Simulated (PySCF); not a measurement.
## Excited-state calculation of C$_{5}$H$_{7}$P$_{2}$ (charge −1)

System: C$_{5}$H$_{7}$P$_{2}$, charge −1, SMILES CCc1pcc[p-]1.
Method: TDDFT wB97X-D/def2-SVPD, vertical, gas phase, core orbitals frozen in the response (PySCF 2.14.0).

The geometry comes from this level: GFN2-xTB, normal-mode sample at 600 K. It belongs to a series of runs on one base structure; here: normal-mode sample 3 at 600 K.

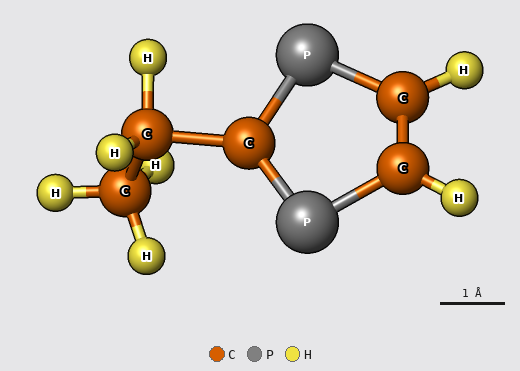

Fig. 1: The input geometry (ball-and-stick view, seen at a tilt).

### The input
```
{"job": {"kind": "uv", "xc": "wB97X-D", "basis": "def2-SVPD", "nstates": 5, "ntriplets": 2}, "charge": -1, "multiplicity": 1}
C     -2.231214    -0.411492    -0.108757
C     -1.414178     0.828346     0.249119
C      0.112367     0.319989     0.321252
P      0.919986    -0.527254     1.539343
C      2.526800    -0.295504     0.961420
C      2.538844     0.124427    -0.323228
P      1.074992     0.721003    -1.129220
H     -2.052143    -1.173674     0.665819
H     -1.944437    -0.778992    -1.127047
H     -3.297374    -0.154744    -0.072431
H     -1.248196     1.578335    -0.724020
H     -1.734882     1.241476     1.125465
H      3.377344    -0.712012     1.462047
H      3.442889    -0.058903    -0.961597
```

The first line tells a small driver script what to run in PySCF; the rest is the geometry in Å.

Command:
```bash
OMP_NUM_THREADS=1 python <driver script> task.json out
```

### The program's output
```
coarse grid: 13024 points
cycle   1  E = -876.8537036369  dE =  9.627e-01  |g| = 3.647e-01  |ddm| = 5.831e+00
cycle   2  E = -876.8820429030  dE = -2.834e-02  |g| = 3.021e-01  |ddm| = 2.284e+00
cycle   3  E = -876.9067761396  dE = -2.473e-02  |g| = 6.195e-02  |ddm| = 7.545e-01
cycle   4  E = -876.9078001032  dE = -1.024e-03  |g| = 2.367e-02  |ddm| = 2.216e-01
cycle   5  E = -876.9079871029  dE = -1.870e-04  |g| = 5.812e-03  |ddm| = 1.060e-01
cycle   6  E = -876.9079967843  dE = -9.681e-06  |g| = 3.433e-03  |ddm| = 4.643e-02
cycle   7  E = -876.9080007642  dE = -3.980e-06  |g| = 9.311e-04  |ddm| = 1.515e-02
final grid: 117496 points
cycle   8  E = -877.0182630789  dE = -9.277e-05  |g| = 4.571e-03  |ddm| = 1.371e-01
cycle   9  E = -877.0182663251  dE = -3.246e-06  |g| = 3.577e-03  |ddm| = 2.295e-02
cycle  10  E = -877.0182699934  dE = -3.668e-06  |g| = 9.045e-04  |ddm| = 8.636e-03
cycle  11  E = -877.0182702740  dE = -2.806e-07  |g| = 3.660e-04  |ddm| = 4.788e-03
cycle  12  E = -877.0182703261  dE = -5.212e-08  |g| = 1.098e-04  |ddm| = 1.732e-03
cycle  13  E = -877.0182703334  dE = -7.314e-09  |g| = 7.758e-05  |ddm| = 5.439e-04
cycle  14  E = -877.0182703369  dE = -3.487e-09  |g| = 1.722e-05  |ddm| = 4.950e-04
cycle  15  E = -877.0182703373  dE = -3.615e-10  |g| = 8.919e-06  |ddm| = 1.146e-04
```

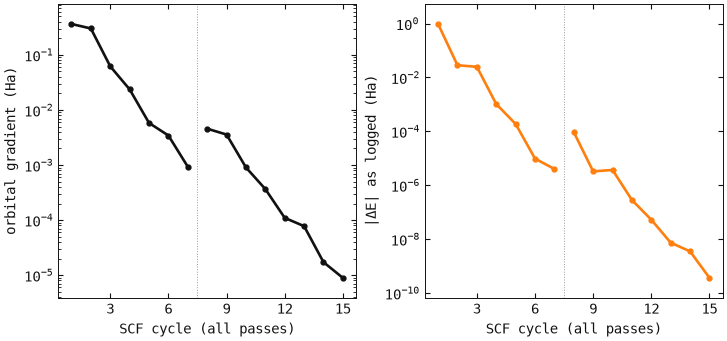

Fig. 2: Convergence of the self-consistent field: orbital gradient and size of the energy change against the SCF cycle. The dotted line marks the change from a coarse to the final integration grid. The first 7 cycles use a coarse grid, the final grid takes over at cycle 8, and the field converges after 15 cycles in all.

```
converged SCF energy = -877.0182703373

Static polarisability (au): isotropic 123.645, principal 85.836 140.682 144.417

Singlet excitations
state   eV       nm        f      main configurations
  1   4.0577    305.6   0.07161   H->L 0.68, H->L+1 0.20
  2   4.5897    270.1   0.00179   H-1->L 0.40, H->L+4 0.24, H-1->L+1 0.12
  3   4.8004    258.3   0.02353   H->L+1 0.43, H->L+3 0.15, H-1->L 0.12
  4   4.8451    255.9   0.04033   H->L+2 0.56, H-1->L 0.13
  5   5.0831    243.9   0.06618   H->L+4 0.46, H->L+2 0.15, H-1->L 0.10

Triplet excitations (Tamm-Dancoff, eV): 3.0175 3.5250
```

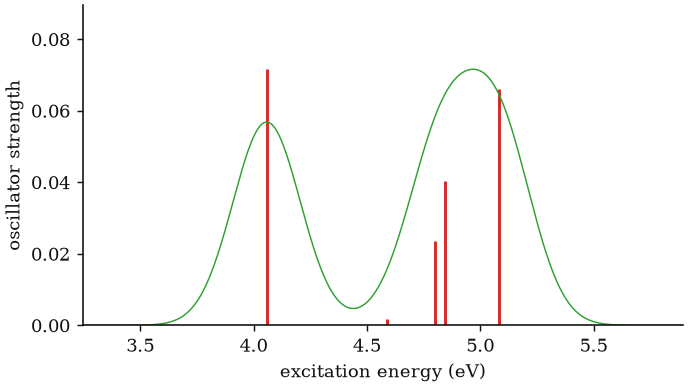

Fig. 3: Computed excitations as sticks (degenerate states added up, dark ones marked on the axis), with a Gaussian envelope of 0.35 eV full width at half maximum, scaled to the tallest. Of the 5 states the lowest lies at 4.06 eV (f = 0.072); the strongest line is at 4.06 eV, or 306 nm (f = 0.072).

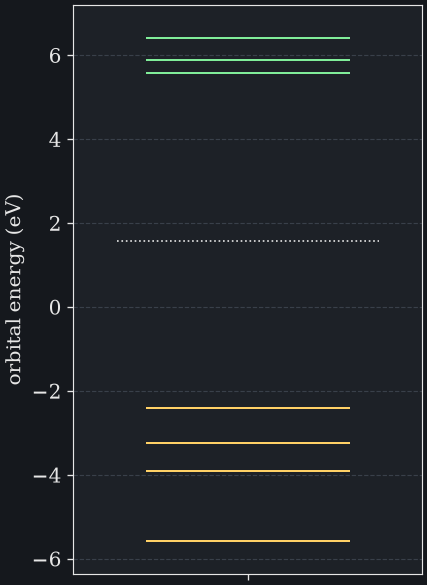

Fig. 4: Orbital energies near the frontier; the dotted line parts filled from empty levels, and levels within 0.02 eV of each other stand side by side. Highest filled −2.40 eV, lowest empty 5.57 eV, 7.97 eV apart.

### Key numbers

```csv
quantity,value
outcome,converged
total energy,−877.018270 hartree
HOMO,−2.40 eV
LUMO,5.57 eV
mean polarisability,123.64 a.u.
lowest singlet excitation,4.06 eV
hardware,"1 CPU thread, shared host"
wall time,29 s
peak memory,0.93 GiB
```

Hardware used: one thread of Arm Neoverse V2. The machine was shared with other jobs.
